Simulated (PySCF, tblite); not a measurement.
# C4H8O: deprotonation, NMR shifts

What do calculations give for the deprotonation, NMR shifts of C4H8O (`CCCC=O`)?

Programs: tblite 0.8.0 and PySCF 2.14.0, with routines of our own; each step states its level. All values are computed. Atoms count from 0.

### 1 The system as given

13 atoms, charge 0, multiplicity 1; geometry from: start built from the parent or by distance geometry.

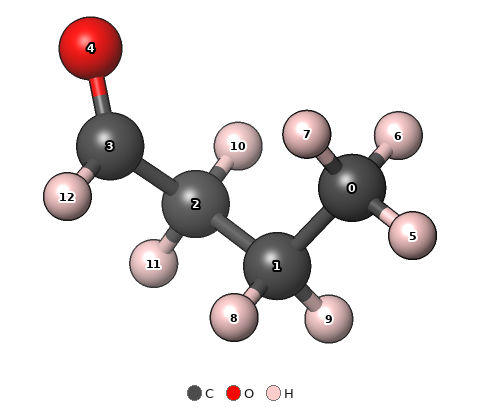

The starting geometry (carbon dark grey, oxygen red, hydrogen pink).

### 2 Relaxing the molecule with GFN2-xTB

Job settings and geometry (Å):

```
{"job": {"kind": "relax", "xc": "GFN2-xTB", "basis": "xTB"}, "charge": 0, "multiplicity": 1}
C     -1.297100     0.415300     0.941500
C     -0.637200    -0.610600     0.050700
C      0.908700    -0.594500     0.214600
C      1.471100     0.666400    -0.438200
O      2.235200     1.405900     0.181800
H     -2.411300     0.336600     0.838600
H     -1.057600     0.284200     1.990600
H     -1.014600     1.446100     0.662600
H     -0.908900    -0.467800    -0.972500
H     -0.997000    -1.615600     0.368400
H      1.186400    -0.640700     1.255900
H      1.318900    -1.453700    -0.308100
H      1.194700     0.829500    -1.457100
```

Command:

```bash
OMP_NUM_THREADS=1 python redox_run.py task.json out
```

One launch serves the whole session: the jobs run in the order shown.

Log:

```text
step      E/eV     max force
  0    -453.87182    3.442
  1    -453.95111    3.513
  2    -454.00881    0.773
  3    -454.01791    0.197
  4    -454.01956    0.122
  5    -454.02098    0.125
  6    -454.02164    0.083
  7    -454.02243    0.091
  8    -454.02324    0.120
  9    -454.02383    0.079
 10    -454.02415    0.041
 11    -454.02436    0.043
 12    -454.02459    0.068
 13    -454.02482    0.060
 14    -454.02503    0.046
 15    -454.02523    0.041
 16    -454.02545    0.055
 17    -454.02575    0.070
 18    -454.02611    0.052
 19    -454.02648    0.052
 20    -454.02681    0.043
 21    -454.02707    0.054
 22    -454.02727    0.039
 23    -454.02743    0.033
 24    -454.02758    0.031
 25    -454.02773    0.048
 26    -454.02785    0.043
 27    -454.02793    0.024
 28    -454.02801    0.027
 29    -454.02813    0.032
 30    -454.02832    0.054
 31    -454.02857    0.058
 32    -454.02882    0.049
 33    -454.02901    0.045
 34    -454.02915    0.044
 35    -454.02932    0.043
 36    -454.02953    0.046
 37    -454.02969    0.035
 38    -454.02978    0.018
 39    -454.02982    0.014
 40    -454.02984    0.013
 41    -454.02987    0.014
 42    -454.02989    0.014
 43    -454.02992    0.013
 44    -454.02994    0.013
 45    -454.02996    0.014
 46    -454.02999    0.015
 47    -454.03002    0.016
 48    -454.03004    0.016
 49    -454.03006    0.014
 50    -454.03008    0.009
```

The steps of the relaxation: (not every step is listed)

```csv
step,energy from step 0 (eV),largest force (eV/Å)
0,0.0000,3.4416
1,-0.0793,3.5130
2,-0.1370,0.7728
3,-0.1461,0.1967
4,-0.1477,0.1216
5,-0.1492,0.1245
6,-0.1498,0.0830
7,-0.1506,0.0910
8,-0.1514,0.1203
11,-0.1525,0.0434
14,-0.1532,0.0456
17,-0.1539,0.0698
20,-0.1550,0.0426
23,-0.1556,0.0326
26,-0.1560,0.0435
29,-0.1563,0.0320
32,-0.1570,0.0491
35,-0.1575,0.0428
38,-0.1580,0.0180
41,-0.1581,0.0139
44,-0.1581,0.0127
45,-0.1581,0.0139
46,-0.1582,0.0153
47,-0.1582,0.0158
48,-0.1582,0.0156
49,-0.1582,0.0137
50,-0.1583,0.0086
```

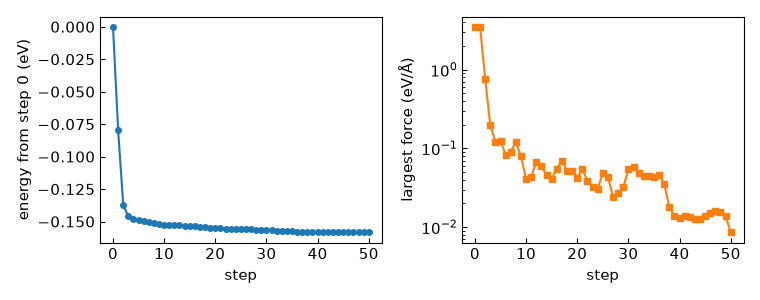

Energy and force, step by step.

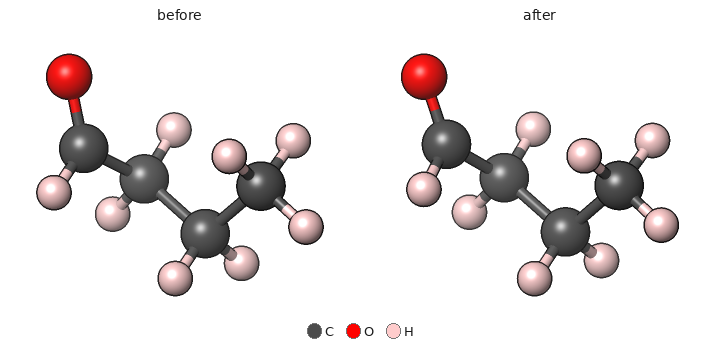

Before and after, at one scale.

Close pairs (by a distance rule), those that changed most:

```csv
bond,before (Å),after (Å),change (Å)
C3–H12,1.068,1.110,+0.042
C0–H5,1.122,1.087,-0.034
C3–O4,1.231,1.198,-0.033
C2–C3,1.527,1.500,-0.027
C1–C2,1.555,1.529,-0.025
C1–H8,1.068,1.093,+0.024
C1–H9,1.114,1.091,-0.022
C0–H7,1.105,1.088,-0.017
```

The end geometry stands in the next job.

### 3 Infrared spectrum with GFN2-xTB

Job settings and geometry (Å):

```
{"job": {"kind": "ir", "xc": "GFN2-xTB", "basis": "xTB"}, "charge": 0, "multiplicity": 1}
C     -1.302721     0.432596     0.911286
C     -0.627118    -0.649885     0.078275
C      0.894681    -0.591608     0.216828
C      1.457085     0.670332    -0.366945
O      2.298924     1.360360     0.133611
H     -2.381599     0.394905     0.781679
H     -1.079168     0.297175     1.966981
H     -0.952968     1.418744     0.613184
H     -0.899516    -0.527274    -0.972601
H     -0.978814    -1.631498     0.400810
H      1.196855    -0.677553     1.261922
H      1.341548    -1.421298    -0.339662
H      1.024034     0.925978    -1.356599
```

Log:

```text
mode    cm-1     km/mol
  1      69.2      6.18
  2     124.9      1.99
  3     207.6      1.00
  4     300.4      3.96
  5     398.1      2.53
  6     510.9      9.20
  7     762.3      4.92
  8     816.7     16.40
  9     934.3      3.56
 10     944.9      6.02
 11     984.8     14.53
 12    1081.1      4.57
 13    1115.4     11.18
 14    1138.3     23.88
 15    1183.8     10.61
 16    1246.5      0.57
 17    1303.5      1.34
 18    1341.3      2.46
 19    1387.8     19.90
 20    1418.0      4.37
 21    1439.6      7.39
 22    1491.3      0.26
 23    1500.4      4.12
 24    1504.0      1.78
 25    1795.6    303.49
 26    2738.5    130.73
 27    2950.2     13.18
 28    2971.7     29.16
 29    2989.9     32.31
 30    3001.0     27.63
 31    3035.1     44.40
 32    3040.0     45.44
 33    3044.4     23.07
ZPE 291.718  H(298)-E 310.656  G(298)-E 214.435 kJ/mol  S 322.73 J/(mol K)
```

The strongest bands and the atoms that carry them (share of the mass-weighted mode):

```csv
cm⁻¹,km/mol,atoms
1138,23.9,"C2 21 %, H10 19 %, C3 17 %, H8 13 %"
1796,303.5,"C3 60 %, O4 39 %"
2738,130.7,H12 94 %
2972,29.2,"H8 72 %, H9 15 %"
2990,32.3,"H9 76 %, H8 17 %"
3001,27.6,H10 90 %
3035,44.4,"H7 76 %, H6 14 %"
3040,45.4,"H6 52 %, H5 30 %"
```

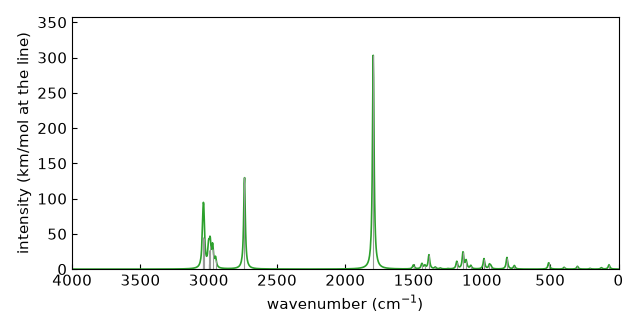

The infrared spectrum from these modes, unscaled. Lines are broadened to a width of 14 cm⁻¹ (Lorentzian).

### 4 Relaxing the molecule at PBE0-D3(BJ)/ma-def2-SVP

Settings changed since step 3:

```diff
@@ -1,2 +1,2 @@
-{"job": {"kind": "ir", "xc": "GFN2-xTB", "basis": "xTB"}, "charge": 0, "multiplicity": 1}
+{"job": {"xc": "PBE0", "basis": "ma-def2-SVP", "d3": "d3bj", "grid": 1, "kind": "geom"}, "charge": 0, "multiplicity": 1}
 C     -1.302721     0.432596     0.911286
```

Log:

```text
step   0  E = -232.02641141  max force = 0.009934
step   1  E = -232.02765594  max force = 0.002008
step   2  E = -232.02768173  max force = 0.000177
step   3  E = -232.02768023  max force = 0.000524
step   4  E = -232.02767833  max force = 0.000504
step   5  E = -232.02767851  max force = 0.000249
optimisation converged
```

Wall time 23 s (1 thread of Arm Neoverse V2, shared host); peak memory 0.49 GiB.

Along the way:

```csv
step,energy from step 0 (eV),largest force component (eV/Å)
0,0.0000,0.5108
1,-0.0339,0.1033
2,-0.0346,0.0091
3,-0.0345,0.0269
4,-0.0345,0.0259
5,-0.0345,0.0128
```

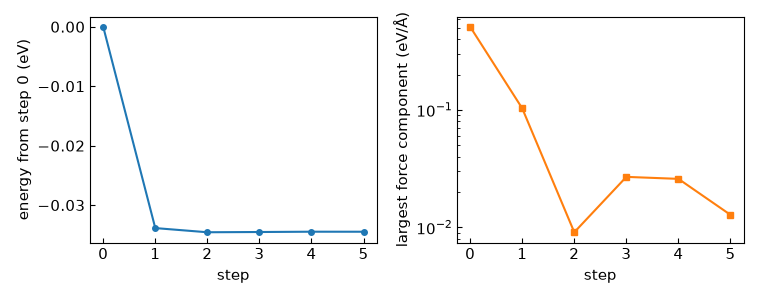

Energy and largest force along the relaxation.

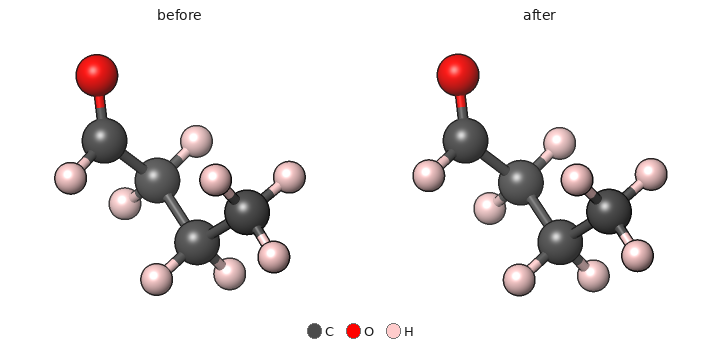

Before and after, at one scale.

Close pairs (by a distance rule), those that changed most:

```csv
bond,before (Å),after (Å),change (Å)
C3–H12,1.110,1.124,+0.014
C0–H7,1.088,1.102,+0.014
C0–H6,1.088,1.101,+0.014
C0–H5,1.087,1.100,+0.013
C1–H8,1.093,1.105,+0.012
C2–H11,1.094,1.106,+0.012
C1–H9,1.091,1.102,+0.010
C2–H10,1.091,1.101,+0.010
```

The next job starts from the end point, and lists it.

```csv
at the end point,value
point group (found at 0.08 Å tolerance),C1
"rotational constants (GHz, main isotopes)","10.473, 2.898, 2.533"
dipole moment (D),3.13
```

### 5 Harmonic vibrations (C4H8O): PBE0-D3(BJ)/ma-def2-SVP

Job settings and geometry (Å):

```
{"job": {"xc": "PBE0", "basis": "ma-def2-SVP", "d3": "d3bj", "grid": 2, "kind": "hessian"}, "charge": 0, "multiplicity": 1}
C     -1.315547     0.492601     0.904046
C     -0.654886    -0.606491     0.085314
C      0.866358    -0.626632     0.218618
C      1.525083     0.590215    -0.364345
O      2.407519     1.219640     0.157688
H     -2.410595     0.463555     0.803392
H     -1.075144     0.391867     1.974165
H     -0.981052     1.493687     0.587480
H     -0.925632    -0.494742    -0.979674
H     -1.048317    -1.589430     0.390354
H      1.189045    -0.735492     1.266004
H      1.273471    -1.489666    -0.341158
H      1.140776     0.892725    -1.376441
```

Log:

```text
coarse grid: 10392 points
cycle   1  E = -231.8733613865  dE =  4.231e-01  |g| = 7.223e-01  |ddm| = 3.599e+00
cycle   2  E = -231.5120026831  dE =  3.614e-01  |g| = 1.528e+00  |ddm| = 2.608e+00
cycle   3  E = -231.9832424364  dE = -4.712e-01  |g| = 1.305e-01  |ddm| = 2.005e+00
cycle   4  E = -231.9869861651  dE = -3.744e-03  |g| = 5.547e-02  |ddm| = 1.935e-01
cycle   5  E = -231.9877261598  dE = -7.400e-04  |g| = 7.435e-03  |ddm| = 6.370e-02
cycle   6  E = -231.9877374306  dE = -1.127e-05  |g| = 2.641e-03  |ddm| = 1.104e-02
cycle   7  E = -231.9877389086  dE = -1.478e-06  |g| = 7.434e-04  |ddm| = 3.293e-03
final grid: 99016 points
cycle   8  E = -232.0276791998  dE = -1.065e-05  |g| = 1.103e-02  |ddm| = 4.758e-02
cycle   9  E = -232.0276144553  dE =  6.474e-05  |g| = 2.110e-02  |ddm| = 2.720e-02
cycle  10  E = -232.0277043866  dE = -8.993e-05  |g| = 2.072e-03  |ddm| = 1.922e-02
cycle  11  E = -232.0277053733  dE = -9.867e-07  |g| = 1.357e-04  |ddm| = 2.125e-03
cycle  12  E = -232.0277053777  dE = -4.313e-09  |g| = 4.779e-05  |ddm| = 3.176e-04
cycle  13  E = -232.0277053782  dE = -5.292e-10  |g| = 1.462e-05  |ddm| = 7.473e-05
cycle  14  E = -232.0277053782  dE = -5.258e-11  |g| = 2.724e-06  |ddm| = 2.393e-05
converged SCF energy = -232.0277053782

mode    cm-1
  1      65.7
  2     128.4
  3     217.1
  4     304.5
  5     396.5
  6     523.9
  7     739.9
  8     777.5
  9     912.1
 10     953.2
 11     988.0
 12    1091.0
 13    1125.8
 14    1155.5
 15    1227.6
 16    1270.3
 17    1339.3
 18    1365.9
 19    1405.7
 20    1415.0
 21    1425.2
 22    1463.9
 23    1471.7
 24    1476.3
 25    1870.5
 26    2891.0
 27    3044.7
 28    3053.5
 29    3056.3
 30    3108.8
 31    3129.5
 32    3144.5
 33    3156.0
ZPE 297.242  H(298)-E 316.144  G(298)-E 219.990 kJ/mol  S 322.50 J/(mol K)
```

It took 3.6 min on 1 thread of Arm Neoverse V2, shared host; peak memory 1.8 GiB.

Zero-point energy 297.24 kJ/mol (xTB gave 291.72).

### 6 Single point (C4H8O): wB97X-D3(BJ)/ma-def2-TZVP

Geometry: PBE0-D3(BJ)/ma-def2-SVP.

Settings changed since step 5:

```diff
@@ -1,2 +1,2 @@
-{"job": {"xc": "PBE0", "basis": "ma-def2-SVP", "d3": "d3bj", "grid": 2, "kind": "hessian"}, "charge": 0, "multiplicity": 1}
+{"job": {"kind": "sp", "xc": "wB97X", "basis": "ma-def2-TZVP", "d3": "d3bj", "grid": 2}, "charge": 0, "multiplicity": 1}
 C     -1.315547     0.492601     0.904046
```

Log:

```text
coarse grid: 10392 points
cycle   1  E = -232.5255316821  dE =  6.511e-01  |g| = 7.946e-01  |ddm| = 2.397e+00
cycle   2  E = -232.4080847947  dE =  1.174e-01  |g| = 1.198e+00  |ddm| = 1.241e+00
cycle   3  E = -232.6572803308  dE = -2.492e-01  |g| = 4.567e-02  |ddm| = 7.104e-01
cycle   4  E = -232.6578452710  dE = -5.649e-04  |g| = 2.548e-02  |ddm| = 7.354e-02
cycle   5  E = -232.6580145067  dE = -1.692e-04  |g| = 6.761e-03  |ddm| = 2.770e-02
cycle   6  E = -232.6580326009  dE = -1.809e-05  |g| = 1.865e-03  |ddm| = 1.204e-02
cycle   7  E = -232.6580345884  dE = -1.987e-06  |g| = 5.921e-04  |ddm| = 5.676e-03
final grid: 99016 points
cycle   8  E = -232.6478387933  dE = -4.255e-05  |g| = 4.869e-03  |ddm| = 4.609e-02
cycle   9  E = -232.6478368421  dE =  1.951e-06  |g| = 6.055e-03  |ddm| = 6.742e-03
cycle  10  E = -232.6478429834  dE = -6.141e-06  |g| = 4.801e-04  |ddm| = 3.185e-03
cycle  11  E = -232.6478430238  dE = -4.039e-08  |g| = 2.004e-04  |ddm| = 6.543e-04
cycle  12  E = -232.6478430340  dE = -1.020e-08  |g| = 2.173e-05  |ddm| = 2.468e-04
cycle  13  E = -232.6478430343  dE = -2.850e-10  |g| = 8.170e-06  |ddm| = 8.598e-05
converged SCF energy = -232.6478430343
```

It took 9.5 s on 1 thread of Arm Neoverse V2, shared host; peak memory 0.71 GiB.

### 7 Optimising the geometry with GFN2-xTB

This step treats C₄H₇O−, `CC/C=C/[O-]`.

Job settings and geometry (Å):

```
{"job": {"kind": "relax", "xc": "GFN2-xTB", "basis": "xTB"}, "charge": -1, "multiplicity": 1}
C     -1.299300     0.486500     0.898800
C     -0.665600    -0.597800     0.062300
C      0.883800    -0.634200     0.221800
C      1.522600     0.604800    -0.384900
O      2.404300     1.215800     0.169000
H     -2.421600     0.461800     0.794600
H     -1.074700     0.397700     1.963200
H     -0.969600     1.502700     0.592500
H     -0.916600    -0.501600    -0.980900
H     -1.057700    -1.592100     0.395700
H      1.266600    -1.493600    -0.348000
H      1.132300     0.886000    -1.376600
```

Log:

```text
step      E/eV     max force
  0    -443.08393    4.130
  1    -443.28436    2.204
  2    -443.37552    0.876
  3    -443.43631    0.818
  4    -443.54298    1.300
  5    -443.69461    1.627
  6    -443.88845    2.136
  7    -444.07986    2.190
  8    -444.48944    1.963
  9    -444.62171    1.664
 10    -444.75146    1.727
 11    -444.84282    1.023
 12    -444.90506    0.614
 13    -444.92211    0.501
 14    -444.93571    0.405
 15    -444.94577    0.367
 16    -444.95446    0.249
 17    -444.95917    0.249
 18    -444.97015    0.234
 19    -444.97713    0.197
 20    -444.98139    0.148
 21    -444.98373    0.124
 22    -444.98642    0.139
 23    -444.98980    0.160
 24    -444.99328    0.131
 25    -444.99605    0.147
 26    -444.99826    0.150
 27    -445.00056    0.131
 28    -445.00338    0.142
 29    -445.00637    0.143
 30    -445.00882    0.152
 31    -445.01044    0.098
 32    -445.01142    0.059
 33    -445.01203    0.076
 34    -445.01251    0.086
 35    -445.01307    0.089
 36    -445.01387    0.081
 37    -445.01504    0.087
 38    -445.01644    0.091
 39    -445.01779    0.110
 40    -445.01894    0.105
 41    -445.01997    0.094
 42    -445.02096    0.084
 43    -445.02194    0.092
 44    -445.02289    0.087
 45    -445.02374    0.067
 46    -445.02455    0.085
 47    -445.02543    0.101
 48    -445.02656    0.102
 49    -445.02812    0.110
 50    -445.03029    0.126
 51    -445.03332    0.176
 52    -445.03757    0.211
 53    -445.04131    0.249
 54    -445.04595    0.211
 55    -445.04894    0.242
 56    -445.05129    0.159
 57    -445.05232    0.109
 58    -445.05394    0.115
 59    -445.05551    0.085
 60    -445.05644    0.103
 61    -445.05737    0.107
 62    -445.05833    0.110
 63    -445.05945    0.085
 64    -445.06007    0.080
 65    -445.06052    0.042
 66    -445.06072    0.042
 67    -445.06090    0.033
 68    -445.06106    0.028
 69    -445.06122    0.032
 70    -445.06132    0.033
 71    -445.06140    0.030
 72    -445.06149    0.027
 73    -445.06163    0.028
 74    -445.06177    0.029
 75    -445.06188    0.028
 76    -445.06197    0.031
 77    -445.06210    0.033
 78    -445.06231    0.032
 79    -445.06255    0.040
 80    -445.06276    0.041
 81    -445.06291    0.044
 82    -445.06304    0.038
 83    -445.06323    0.033
 84    -445.06341    0.031
 85    -445.06352    0.024
 86    -445.06358    0.024
 87    -445.06364    0.021
 88    -445.06369    0.016
 89    -445.06372    0.008
```

Relaxation path: (not every step is listed)

```csv
step,energy from step 0 (eV),largest force (eV/Å)
0,0.0000,4.1302
1,-0.2004,2.2039
2,-0.2916,0.8755
3,-0.3524,0.8181
4,-0.4590,1.3001
5,-0.6107,1.6268
6,-0.8045,2.1358
7,-0.9959,2.1901
8,-1.4055,1.9635
15,-1.8618,0.3666
22,-1.9025,0.1388
29,-1.9224,0.1432
36,-1.9299,0.0808
43,-1.9380,0.0924
50,-1.9464,0.1264
57,-1.9684,0.1089
64,-1.9761,0.0796
71,-1.9775,0.0300
78,-1.9784,0.0321
84,-1.9795,0.0306
85,-1.9796,0.0240
86,-1.9796,0.0241
87,-1.9797,0.0214
88,-1.9798,0.0158
89,-1.9798,0.0083
```

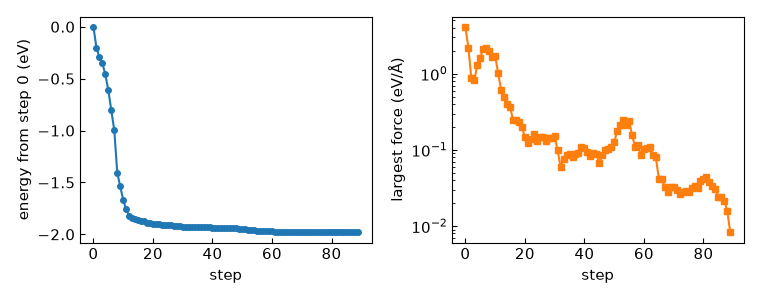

Energy and force, step by step.

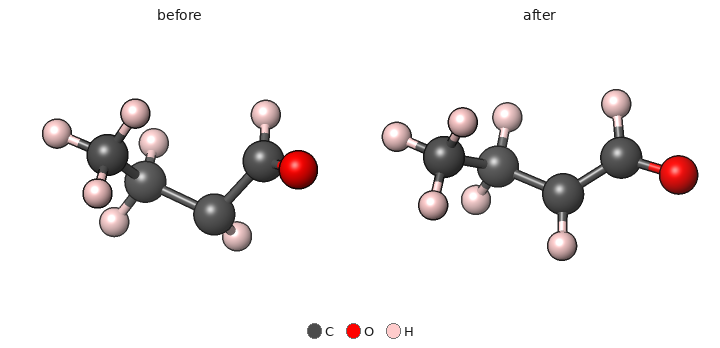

The geometry before (left) and after (right).

Distances of close pairs at the start and the end, largest changes first:

```csv
bond,before (Å),after (Å),change (Å)
C2–C3,1.520,1.357,-0.163
C1–C2,1.558,1.496,-0.062
C3–O4,1.207,1.262,+0.054
C3–H11,1.102,1.137,+0.035
C0–H5,1.127,1.094,-0.033
C0–C1,1.509,1.539,+0.030
C0–H7,1.111,1.089,-0.023
C1–H8,1.077,1.096,+0.019
```

The end geometry stands in the next job.

### 8 Harmonic vibrations with GFN2-xTB

Job settings and geometry (Å):

```
{"job": {"kind": "ir", "xc": "GFN2-xTB", "basis": "xTB"}, "charge": -1, "multiplicity": 1}
C     -1.468221     0.304057     0.996356
C     -0.640318    -0.418397    -0.081090
C      0.834770    -0.306102     0.140212
C      1.662614     0.431755    -0.642725
O      2.906939     0.616775    -0.546525
H     -2.542853     0.208117     0.813445
H     -1.248171    -0.113113     1.978670
H     -1.210709     1.361716     1.012760
H     -0.890440     0.014318    -1.056800
H     -0.966269    -1.473049    -0.097575
H      1.233050    -0.825594     1.005153
H      1.134040     0.935475    -1.514495
```

Log:

```text
mode    cm-1     km/mol
  1      77.5      1.05
  2     199.0      1.17
  3     205.5      0.85
  4     326.6      3.04
  5     398.0      0.90
  6     557.1     11.08
  7     630.4     47.10
  8     802.5      5.83
  9     928.8     10.03
 10     962.9      4.70
 11    1020.7     13.32
 12    1054.8      4.58
 13    1128.9      9.93
 14    1232.4     32.29
 15    1257.9     10.28
 16    1319.0    101.44
 17    1368.3     91.88
 18    1388.9      1.75
 19    1404.2     27.59
 20    1493.4      4.98
 21    1510.1      0.29
 22    1518.9      0.81
 23    1718.6    646.52
 24    2385.9    553.88
 25    2794.1    204.07
 26    2914.4     77.55
 27    2932.0    195.20
 28    2998.5     13.26
 29    3005.6    252.08
 30    3016.1     50.27
ZPE 254.512  H(298)-E 272.972  G(298)-E 178.220 kJ/mol  S 317.80 J/(mol K)
```

Which atoms move in the most intense modes:

```csv
cm⁻¹,km/mol,atoms
1319,101.4,"H9 49 %, H8 18 %, C1 15 %"
1368,91.9,"C2 32 %, O4 15 %, C3 14 %, H8 13 %"
1719,646.5,"C3 59 %, C2 25 %"
2386,553.9,H11 94 %
2794,204.1,H9 93 %
2914,77.5,H8 87 %
2932,195.2,H5 87 %
3006,252.1,"H10 65 %, H6 23 %"
```

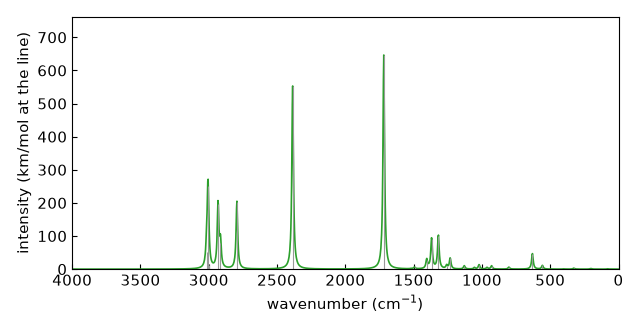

The infrared spectrum from these modes, unscaled. Lines are broadened to a width of 14 cm⁻¹ (Lorentzian).

[end of part 1 of 4]
